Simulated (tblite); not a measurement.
# Run report: C$_{2}$H$_{7}$ClOSi$_{2}$, geometry relaxation

C$_{2}$H$_{7}$ClOSi$_{2}$, computed with GFN2-xTB geometry optimisation, gas phase (tblite 0.8.0).

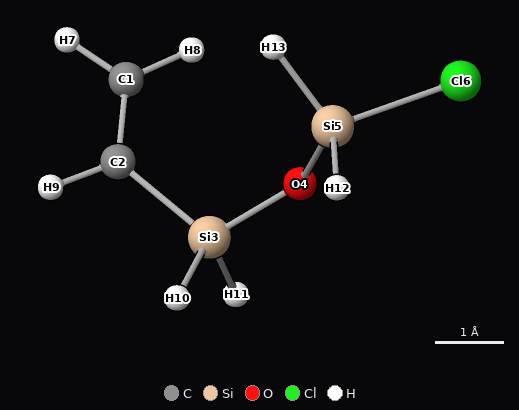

*The structure as given in the input (ball-and-stick view, seen at a tilt; atoms are numbered from 1 in the order of the input).*

Bond lengths as drawn: Cl–Si 2.04 Å, C–C 1.35 Å, C–H 1.08 Å, C–Si 1.82 Å, H–Si 1.48 to 1.49 Å and O–Si 1.65 to 1.66 Å.

**The input**
```
{"job": {"xc": "GFN2-xTB", "basis": "xTB", "kind": "relax"}, "charge": 0, "multiplicity": 1}
C      1.988900    -0.688400     0.846100
C      1.732300     0.111100    -0.215700
Si     0.274200     0.048500    -1.295300
O     -1.117900    -0.335600    -0.495200
Si    -2.174700     0.365100     0.568600
Cl    -3.565900    -1.059700     1.027400
H      2.892200    -0.566100     1.423900
H      1.300600    -1.464200     1.164500
H      2.462400     0.866500    -0.480000
H      0.083100     1.381000    -1.922100
H      0.488800    -0.940800    -2.376700
H     -2.874700     1.502000    -0.083200
H     -1.493600     0.781000     1.819900
```

The first line tells a small driver script what to run in tblite; the rest is the geometry in Å.

Machine: 1 CPU thread, shared host.

Run as:
```bash
OMP_NUM_THREADS=1 python <driver script> task.json out
```

**Log**
```
step      E/eV     max force
  0    -545.13977    2.629
  1    -545.21940    1.880
  2    -545.26124    0.417
  3    -545.27927    0.393
  4    -545.29539    0.332
  5    -545.30098    0.313
  6    -545.31272    0.370
  7    -545.32293    0.524
  8    -545.33403    0.384
  9    -545.33975    0.187
 10    -545.34271    0.131
 11    -545.34477    0.186
 12    -545.34714    0.175
 13    -545.34910    0.132
 14    -545.35064    0.123
 15    -545.35191    0.098
 16    -545.35320    0.124
 17    -545.35461    0.108
 18    -545.35620    0.136
 19    -545.35792    0.123
 20    -545.35967    0.118
 21    -545.36125    0.105
 22    -545.36261    0.099
 23    -545.36392    0.095
 24    -545.36546    0.113
 25    -545.36727    0.129
 26    -545.36899    0.109
 27    -545.37030    0.103
 28    -545.37140    0.099
 29    -545.37278    0.115
 30    -545.37460    0.148
 31    -545.37634    0.124
 32    -545.37750    0.080
 33    -545.37821    0.066
 34    -545.37890    0.077
 35    -545.37980    0.087
 36    -545.38069    0.086
 37    -545.38140    0.080
 38    -545.38207    0.085
 39    -545.38300    0.098
 40    -545.38443    0.131
 41    -545.38538    0.146
 42    -545.38766    0.116
 43    -545.38901    0.091
 44    -545.39059    0.094
 45    -545.39204    0.129
 46    -545.39450    0.175
 47    -545.39621    0.174
 48    -545.39844    0.123
 49    -545.40015    0.106
 50    -545.40109    0.085
 51    -545.40183    0.060
 52    -545.40253    0.061
 53    -545.40310    0.078
 54    -545.40362    0.068
 55    -545.40440    0.085
 56    -545.40579    0.109
 57    -545.40764    0.107
 58    -545.40889    0.087
 59    -545.40963    0.054
 60    -545.40997    0.051
 61    -545.41031    0.042
 62    -545.41074    0.057
 63    -545.41126    0.066
 64    -545.41178    0.061
 65    -545.41226    0.051
 66    -545.41267    0.051
 67    -545.41305    0.057
 68    -545.41335    0.044
 69    -545.41366    0.051
 70    -545.41401    0.052
 71    -545.41438    0.052
 72    -545.41475    0.071
 73    -545.41509    0.057
 74    -545.41544    0.073
 75    -545.41588    0.062
 76    -545.41639    0.075
 77    -545.41703    0.097
 78    -545.41817    0.114
 79    -545.42050    0.165
 80    -545.42296    0.209
 81    -545.42063    0.333
 82    -545.42532    0.210
 83    -545.42589    0.165
 84    -545.42687    0.058
 85    -545.42783    0.078
 86    -545.42867    0.093
 87    -545.43003    0.090
 88    -545.43041    0.096
 89    -545.43074    0.047
 90    -545.43112    0.062
 91    -545.43158    0.067
 92    -545.43202    0.069
 93    -545.43251    0.047
 94    -545.43292    0.044
 95    -545.43325    0.041
 96    -545.43358    0.060
 97    -545.43394    0.060
 98    -545.43432    0.043
 99    -545.43462    0.042
100    -545.43483    0.033
101    -545.43483    0.033
102    -545.43489    0.027
103    -545.43501    0.033
104    -545.43515    0.039
105    -545.43525    0.040
106    -545.43537    0.030
107    -545.43547    0.028
108    -545.43558    0.031
109    -545.43568    0.034
110    -545.43578    0.034
111    -545.43590    0.033
112    -545.43604    0.038
113    -545.43619    0.040
114    -545.43634    0.036
115    -545.43651    0.037
116    -545.43670    0.044
117    -545.43692    0.046
118    -545.43713    0.039
119    -545.43732    0.038
120    -545.43754    0.043
121    -545.43784    0.056
122    -545.43822    0.057
123    -545.43861    0.057
124    -545.43892    0.041
125    -545.43912    0.045
126    -545.43927    0.037
127    -545.43939    0.029
128    -545.43950    0.029
129    -545.43961    0.028
130    -545.43974    0.034
131    -545.43987    0.027
132    -545.43997    0.026
133    -545.44006    0.023
134    -545.44017    0.034
135    -545.44030    0.039
136    -545.44041    0.026
137    -545.44049    0.021
138    -545.44055    0.023
139    -545.44063    0.029
140    -545.44074    0.035
141    -545.44083    0.024
142    -545.44088    0.018
143    -545.44092    0.019
144    -545.44096    0.019
145    -545.44106    0.027
146    -545.44117    0.026
147    -545.44126    0.023
148    -545.44132    0.029
149    -545.44140    0.031
150    -545.44153    0.032
151    -545.44170    0.036
152    -545.44185    0.026
153    -545.44196    0.027
154    -545.44208    0.033
155    -545.44228    0.043
156    -545.44263    0.057
157    -545.44314    0.061
158    -545.44363    0.043
159    -545.44356    0.067
160    -545.44405    0.053
161    -545.44428    0.037
162    -545.44481    0.038
163    -545.44533    0.054
164    -545.44584    0.045
165    -545.44612    0.040
166    -545.44622    0.041
167    -545.44630    0.024
168    -545.44642    0.024
169    -545.44653    0.034
170    -545.44667    0.036
171    -545.44678    0.027
172    -545.44686    0.017
173    -545.44690    0.019
174    -545.44692    0.014
175    -545.44694    0.012
176    -545.44697    0.010
177    -545.44700    0.013
178    -545.44703    0.014
179    -545.44706    0.014
180    -545.44708    0.012
181    -545.44709    0.008
182    -545.44711    0.006
183    -545.44711    0.005
184    -545.44711    0.005
185    -545.44712    0.005
186    -545.44712    0.006
187    -545.44713    0.005
188    -545.44713    0.005
189    -545.44713    0.004
190    -545.44713    0.004
191    -545.44714    0.006
192    -545.44714    0.003
```

**Trajectory as extended XYZ (Å, eV, eV/Å), 8 of the 12 frames kept, from step=0 to step=192**
```
13
Properties=species:S:1:pos:R:3:forces:R:3 step=0 energy=-545.13977
C     1.9889   -0.6884    0.8461   -0.2770   0.8930  -1.0860
C     1.7323    0.1111   -0.2157    1.3040  -0.8150   2.1320
Si    0.2742    0.0485   -1.2953   -1.3620  -0.0080  -1.3920
O    -1.1179   -0.3356   -0.4952   -0.2880   0.6600   0.5590
Si   -2.1747    0.3651    0.5686    0.0130  -0.3940  -0.2740
Cl   -3.5659   -1.0597    1.0274    0.5500   0.4380  -0.2080
H     2.8922   -0.5661    1.4239   -0.0330  -0.1140   0.0380
H     1.3006   -1.4642    1.1645    0.1500   0.2370  -0.1140
H     2.4624    0.8665   -0.4800    0.1310  -0.0860   0.1330
H     0.0831    1.3810   -1.9221   -0.0530  -0.2230   0.2020
H     0.4888   -0.9408   -2.3767   -0.2980   0.0520   0.3160
H    -2.8747    1.5020   -0.0832    0.2960  -0.4340   0.1530
H    -1.4936    0.7810    1.8199   -0.1330  -0.2060  -0.4590
13
Properties=species:S:1:pos:R:3:forces:R:3 step=34 energy=-545.37890
C     1.9315   -0.6433    0.8346   -0.0090   0.0260  -0.0030
C     1.8200    0.1098   -0.2490   -0.0310   0.0190  -0.0170
Si    0.3056    0.1025   -1.3701   -0.0400  -0.0020  -0.0370
O    -1.0100   -0.0306   -0.4116   -0.0010   0.0330  -0.0170
Si   -2.1726    0.3813    0.6221   -0.0180  -0.0390  -0.0100
Cl   -3.3150   -1.2424    0.8593   -0.0060  -0.0230  -0.0060
H     2.7935   -0.6101    1.4821    0.0360  -0.0360   0.0210
H     1.1468   -1.3237    1.1212   -0.0130  -0.0150   0.0550
H     2.6372    0.7749   -0.4978    0.0270   0.0020  -0.0320
H     0.1738    1.3759   -2.0852    0.0220  -0.0440   0.0260
H     0.2260   -1.0713   -2.2433    0.0000   0.0610   0.0470
H    -2.9559    1.4455    0.0121   -0.0120   0.0120   0.0010
H    -1.5852    0.7321    1.9079    0.0450   0.0050  -0.0260
13
Properties=species:S:1:pos:R:3:forces:R:3 step=52 energy=-545.40253
C     1.8723   -0.5915    0.8748    0.0040  -0.0140   0.0220
C     1.8391    0.0583   -0.2788    0.0040  -0.0310  -0.0160
Si    0.3119    0.1761   -1.3793    0.0000   0.0340  -0.0070
O    -1.0172    0.4193   -0.4636    0.0070   0.0010   0.0040
Si   -2.1866    0.3801    0.6404    0.0010   0.0180  -0.0020
Cl   -3.0161   -1.4435    0.6653    0.0290  -0.0350  -0.0090
H     2.7711   -0.6972    1.4632    0.0070   0.0480   0.0330
H     0.9889   -1.0536    1.2855   -0.0200  -0.0170   0.0060
H     2.7603    0.5042   -0.6384   -0.0490  -0.0270  -0.0250
H     0.3664    1.3532   -2.2476   -0.0190  -0.0300   0.0300
H     0.0894   -1.0860   -2.0889   -0.0090   0.0400  -0.0180
H    -3.1920    1.3393    0.2058    0.0420   0.0060  -0.0070
H    -1.5918    0.6418    1.9440    0.0030   0.0060  -0.0110
13
Properties=species:S:1:pos:R:3:forces:R:3 step=87 energy=-545.43003
C     1.7241   -0.4510    0.9450    0.0840   0.0020  -0.0310
C     1.7949   -0.1467   -0.3422   -0.0020  -0.0060   0.0190
Si    0.3114    0.2640   -1.4231    0.0120   0.0150  -0.0220
O    -0.9716    0.5788   -0.4675   -0.0020  -0.0110   0.0110
Si   -2.0877    0.3084    0.6578   -0.0310  -0.0230   0.0020
Cl   -2.5964   -1.6303    0.6287   -0.0080  -0.0040   0.0090
H     2.5952   -0.6909    1.5367   -0.0180  -0.0080   0.0120
H     0.7794   -0.4701    1.4636   -0.0040  -0.0010   0.0280
H     2.7670   -0.1486   -0.8205    0.0050   0.0060   0.0030
H     0.4614    1.5166   -2.1605    0.0270  -0.0080   0.0010
H    -0.0338   -0.8818   -2.2647   -0.0230   0.0050  -0.0320
H    -3.2155    1.1319    0.2619   -0.0590   0.0120  -0.0080
H    -1.5327    0.6202    1.9670    0.0180   0.0210   0.0080
13
Properties=species:S:1:pos:R:3:forces:R:3 step=104 energy=-545.43515
C     1.7392   -0.4415    0.9522    0.0160  -0.0090   0.0230
C     1.7925   -0.1768   -0.3442   -0.0050   0.0030  -0.0180
Si    0.3171    0.2677   -1.4265    0.0100   0.0200   0.0180
O    -0.9981    0.5053   -0.4917    0.0150   0.0050  -0.0060
Si   -2.1079    0.2975    0.6532    0.0060  -0.0090   0.0020
Cl   -2.6357   -1.6345    0.7058    0.0020  -0.0160   0.0150
H     2.6121   -0.6972    1.5353   -0.0120   0.0050  -0.0120
H     0.8062   -0.4135    1.4935    0.0080  -0.0060  -0.0100
H     2.7566   -0.2213   -0.8374   -0.0010  -0.0040  -0.0030
H     0.4884    1.5590   -2.0908    0.0060   0.0060   0.0090
H    -0.0053   -0.8178   -2.3525   -0.0140  -0.0130  -0.0010
H    -3.2441    1.1071    0.2492   -0.0260   0.0130  -0.0260
H    -1.5255    0.6665    1.9361   -0.0040   0.0050   0.0090
13
Properties=species:S:1:pos:R:3:forces:R:3 step=139 energy=-545.44063
C     1.7880   -0.5009    0.9309   -0.0070   0.0080   0.0070
C     1.8116   -0.2058   -0.3602    0.0090   0.0110   0.0080
Si    0.3200    0.3032   -1.3903    0.0140   0.0020   0.0240
O    -0.9624    0.5410   -0.4126   -0.0020  -0.0020  -0.0020
Si   -2.1561    0.3218    0.6415   -0.0010  -0.0200  -0.0010
Cl   -2.5206   -1.6410    0.8358    0.0080   0.0130   0.0050
H     2.6707   -0.7848    1.4856   -0.0210  -0.0040  -0.0200
H     0.8690   -0.4680    1.4955    0.0000   0.0010   0.0020
H     2.7614   -0.2564   -0.8803   -0.0040  -0.0020  -0.0050
H     0.5010    1.6100   -2.0202    0.0120   0.0050   0.0010
H    -0.0511   -0.7489   -2.3361   -0.0080  -0.0120  -0.0170
H    -3.3202    0.9785    0.0685   -0.0130  -0.0020  -0.0020
H    -1.7155    0.8517    1.9241    0.0140   0.0030  -0.0010
13
Properties=species:S:1:pos:R:3:forces:R:3 step=157 energy=-545.44314
C     1.7727   -0.5329    0.9267   -0.0030   0.0000   0.0180
C     1.8017   -0.2242   -0.3604   -0.0200   0.0000  -0.0250
Si    0.3294    0.3443   -1.3855   -0.0540   0.0180  -0.0220
O    -0.9813    0.5554   -0.4372    0.0180  -0.0010   0.0150
Si   -2.1583    0.3222    0.6344    0.0210   0.0150  -0.0080
Cl   -2.3871   -1.6412    0.9728    0.0210   0.0070   0.0070
H     2.6436   -0.8635    1.4722    0.0150  -0.0030  -0.0060
H     0.8613   -0.4675    1.4988   -0.0400   0.0080   0.0130
H     2.7429   -0.3122   -0.8899    0.0220   0.0030   0.0030
H     0.5446    1.6687   -1.9735   -0.0090  -0.0370   0.0360
H    -0.0490   -0.6714   -2.3694    0.0180   0.0010  -0.0170
H    -3.3725    0.8425    0.0242    0.0110   0.0060  -0.0050
H    -1.7524    0.9803    1.8692    0.0000  -0.0150  -0.0100
13
Properties=species:S:1:pos:R:3:forces:R:3 step=192 energy=-545.44714
C     1.7000   -0.5477    0.9255    0.0000   0.0010   0.0000
C     1.7665   -0.2542   -0.3643    0.0000   0.0010   0.0000
Si    0.3353    0.3726   -1.4135    0.0000   0.0000  -0.0020
O    -1.0031    0.5395   -0.4978    0.0000  -0.0010   0.0000
Si   -2.1176    0.3140    0.6389   -0.0020   0.0020   0.0000
Cl   -2.2023   -1.6305    1.1232    0.0000  -0.0010   0.0020
H     2.5474   -0.9080    1.4894    0.0000  -0.0010   0.0000
H     0.7800   -0.4410    1.4793    0.0010  -0.0020  -0.0010
H     2.7158   -0.3819   -0.8717    0.0000   0.0000   0.0020
H     0.5753    1.7265   -1.9123    0.0010   0.0000   0.0000
H    -0.0116   -0.5843   -2.4651    0.0000   0.0000   0.0000
H    -3.3793    0.7192    0.0391    0.0020   0.0010   0.0010
H    -1.7108    1.0763    1.8116   -0.0020  -0.0010  -0.0010
```

**Results in brief**

- outcome: converged
- total energy: −545.4471 eV
- wall time: 1.1 s
- peak memory: 0.18 GiB

Hardware: one thread of Intel Xeon 6975P-C. The machine was shared with other jobs.
